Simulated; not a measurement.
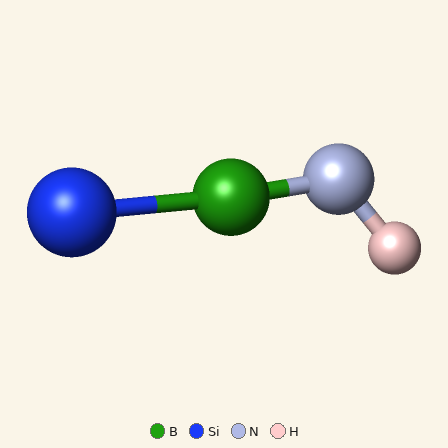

(Drawn from a calculation with the program.)

A ball-and-stick model of a molecule. Every bond is drawn as one stick, whatever its order.

State: charge −1, singlet.

Describe the molecule.

It has 4 atoms: 1 boron, 1 hydrogen, 1 nitrogen and 1 silicon (BHNSi⁻). All atoms lie on one plane. Coordination: 1 B linear; 1 N bent.

Run time: the PBE0-D4/def2-TZVPD run behind this (4 atoms in its input) took 10 s on 2 threads of Arm Neoverse V2. The host was shared with other jobs. The program was a development build.
